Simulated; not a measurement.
**C$_{6}$H$_{10}$: single-point calculation**

- system: C$_{6}$H$_{10}$ (1-Butyne, 3,3-dimethyl-)
- method: CAM-B3LYP/6-31G*, RKS

A bond length was changed on purpose from its optimised value.

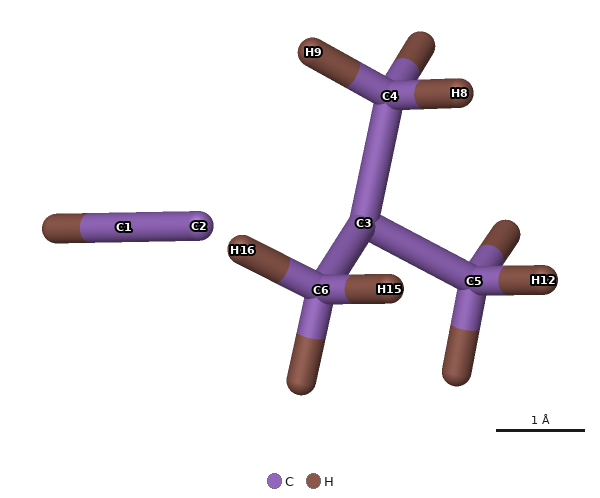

*The input geometry (stick view, seen at a tilt; atoms are numbered from 1 in the order of the input). Sticks are drawn by distance; a stretched bond gets none, so the picture shows separate pieces.*

## Input
```yaml
crystal:
  periodic: [false, false, false]
  atoms:
    - {symbol: C, position_ang: [0.572892, 2.320247, -2.946570]}
    - {symbol: C, position_ang: [0.391162, 1.585207, -2.014200]}
    - {symbol: C, position_ang: [-0.006300, -0.025180, 0.031540]}
    - {symbol: C, position_ang: [0.665170, 0.566760, 1.274710]}
    - {symbol: C, position_ang: [0.600540, -1.396310, -0.282170]}
    - {symbol: C, position_ang: [-1.512090, -0.168100, 0.274130]}
    - {symbol: H, position_ang: [0.733912, 2.971457, -3.772500]}
    - {symbol: H, position_ang: [0.506810, -0.093780, 2.131360]}
    - {symbol: H, position_ang: [0.248720, 1.547370, 1.512350]}
    - {symbol: H, position_ang: [1.739640, 0.680710, 1.119720]}
    - {symbol: H, position_ang: [0.137440, -1.833360, -1.168750]}
    - {symbol: H, position_ang: [0.441530, -2.073540, 0.561230]}
    - {symbol: H, position_ang: [1.673960, -1.314840, -0.462780]}
    - {symbol: H, position_ang: [-2.009940, -0.584870, -0.603340]}
    - {symbol: H, position_ang: [-1.689060, -0.834960, 1.122200]}
    - {symbol: H, position_ang: [-1.964410, 0.800390, 0.495360]}
basis:
  gaussian:
    orbitals: 6-31G_st_-spherical.json
hamiltonian:
  xc: {name: CAM-B3LYP}
output: {orbitals: {seedname: orbitals}}
accuracy: high
magnetization:
  spin_polarized: false
  initial_magnetization: 0
```

Hardware: 1 thread of Intel Xeon (Granite Rapids), 16 GiB of memory available, shared host.

Command:
```bash
dft run molecule.yaml --threads 1 --pin off --max-ram 3480MiB --events-out events.jsonl --progress --plain --runs-dir runs
```

## Log
```
Functional definition: CAM-B3LYP
  name "CAM-B3LYP"
  parameter alpha = 0.19
  parameter beta = 0.46
  parameter omega = 0.33/bohr
  parameter ac = 0.81
  exchange = (1 - alpha - beta)*b88_x + beta*b88_x_sr(omega) + alpha*exact_x + beta*exact_x_lr(omega)
  correlation = (1 - ac)*vwn5_c + ac*lyp_c
2600 factors; integrals over basis functions are off by at most 1.9e-8 eV
532 factors; integrals over basis functions are off by at most 2.1e-9 eV
mean field evaluation 1: about -6367.0416 eV, gradient 5.2e1 eV
mean field evaluation 2: about -6365.1763 eV, gradient 5.9e1 eV
mean field evaluation 4: about -6374.5715 eV, gradient 4.4e0 eV
mean field evaluation 8: about -6374.9275 eV, gradient 9.3e-1 eV
mean field evaluation 16: about -6374.9303 eV, gradient 1.1e-4 eV
mean field -6374.93026059 eV, -234.2743659939 hartree, gradient 5.7e-8 eV, S^2 0.000000; 0 other end points of the search recorded, 0 dependent functions left out
reference -6374.93028139 eV, -234.2743667580 hartree; 23, 23 occupied and 81, 81 virtual orbitals, 2600 factors
Total energy: -6374.93028139 eV, -234.2743667580 hartree
```

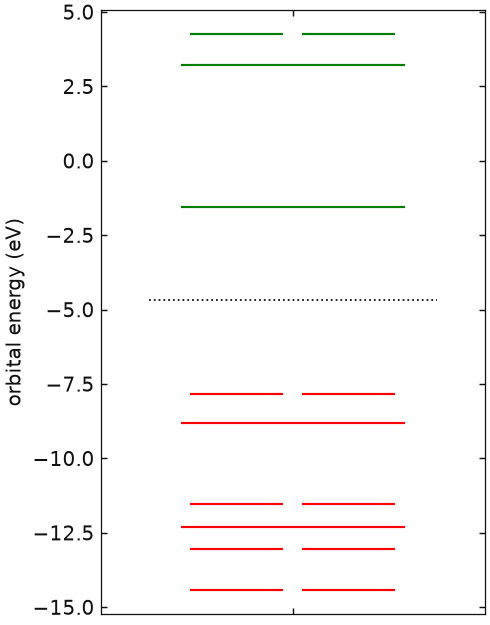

*Orbital energies near the frontier; the dotted line parts filled from empty levels, and levels within 0.02 eV of each other stand side by side.*

Highest filled −7.83 eV, lowest empty −1.55 eV, 6.28 eV apart.

## Summary

| quantity | value |
| --- | --- |
| outcome | converged |
| total energy | −234.274367 hartree |
| basis functions | 104 |
| SCF solution under orbital rotations | stable |
| HOMO | −7.83 eV |
| LUMO | −1.55 eV |
| wall time | 7.8 s |
| peak memory | 0.49 GiB |
